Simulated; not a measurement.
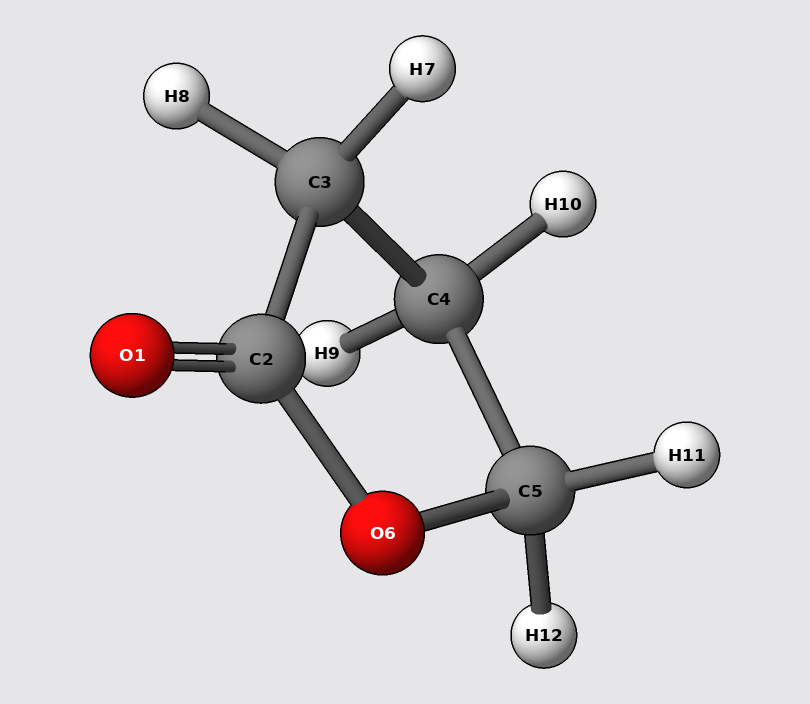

The questions are on Mulliken charges. The computed structure is the end point of a PBE0-D4/def2-TZVP optimisation. Method: RKS PBE0-D4/def2-TZVP.

List the Mulliken charges.

```csv
atom,value (e)
O1,−0.29
C2,0.22
C3,−0.20
C4,−0.23
C5,−0.05
O6,−0.19
H7,0.13
H8,0.14
H9,0.12
H10,0.12
H11,0.11
H12,0.12
```

Mulliken values depend strongly on the basis set and can even reverse the polarity of a bond.

Cost: a run of the PBE0-D4/def2-TZVP vibrational analysis behind this (12 atoms in its input) needed 5.1 min of wall time on 4 threads of Arm Neoverse N1. The host was shared, and the program was a development build.
